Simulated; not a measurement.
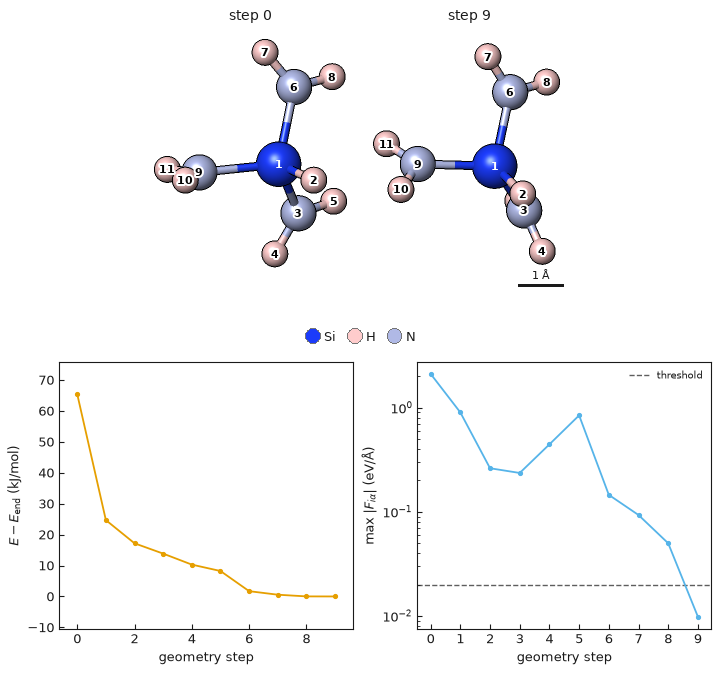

First and last geometry of a relaxation of SiN₃H₇, with the history of the run. Style: ball-and-stick. Shown at a tilt.

The run prepares the start of a later molecular dynamics calculation, from a guessed geometry.

Theory: RKS PBE-D4/6-31G.

The input:
```yaml
crystal:
  periodic: [false, false, false]
  atoms:
    - { symbol: Si, position_ang: [0.0, 0.0, 0.0] }
    - { symbol: H, position_ang: [0.0, 0.0, 1.46] }
    - { symbol: "N", position_ang: [1.7163, 0.0, -0.6061] }
    - { symbol: H, position_ang: [2.2145, -0.918, -0.7868] }
    - { symbol: H, position_ang: [2.2175, 0.918, -0.7783] }
    - { symbol: "N", position_ang: [-0.8572, 1.4851, -0.6061] }
    - { symbol: H, position_ang: [-1.8773, 1.43, -0.8888] }
    - { symbol: H, position_ang: [-0.3367, 2.4058, -0.6766] }
    - { symbol: "N", position_ang: [-0.8572, -1.4851, -0.6061] }
    - { symbol: H, position_ang: [-1.3922, -2.1014, 0.0704] }
    - { symbol: H, position_ang: [-0.8219, -1.7344, -1.6357] }
basis:
  gaussian: { orbitals: "6-31G" }
hamiltonian:
  xc: pbe
  dispersion: d4
relax:
  f_tol: 0.02
  max_steps: 40
```

Launched with:
```bash
dft run input.yaml --threads 1 --pin off --max-ram 2048MiB --backend cpu --events-out ev --progress --plain --runs-dir out
```

Q: What do the curves and the structures tell?

A: It converged. After 9 geometry steps the energy has fallen by 65.4 kJ/mol. The largest force component goes from 2.1 to 0.0098 eV/Å. The atom that moves furthest after the best rigid fit is H4 (1.15 Å). By element the largest moves are H 1.15 Å, N 0.19 Å, Si 0.08 Å. Near-neighbour distances that change, for instance: Si1–H2 1.460 → 1.522 Å, Si1–N6 1.819 → 1.764 Å, Si1–N3 1.820 → 1.769 Å, N3–H4 1.060 → 1.016 Å. Among the angles between lasting bonds that change: N3–Si1–N9 109.5° → 123.6°, H2–Si1–N6 109.5° → 122.5°, H2–Si1–N3 109.5° → 102.6°. Among other motions, groups turn about Si1–N3 by about 75°, Si1–N9 by about 25°.

```tsv
step	E − E(0), kJ/mol	largest force component, eV/Å
0	0.00	2.1094
1	-40.73	0.8995
2	-48.23	0.2618
3	-51.57	0.2358
4	-55.12	0.4441
5	-57.19	0.8429
6	-63.71	0.1454
7	-64.85	0.0931
8	-65.40	0.0498
9	-65.42	0.0098
```

Limits of the set-up: the basis has no polarisation functions, which atoms past neon need.

Timing: the PBE-D4/6-31G relaxation behind this (11 atoms in its input) needed 12 s of wall time on one thread of AMD EPYC 9R45 (Zen 5), with a peak memory of 0.14 GiB. The host was shared, and the program was a development build.
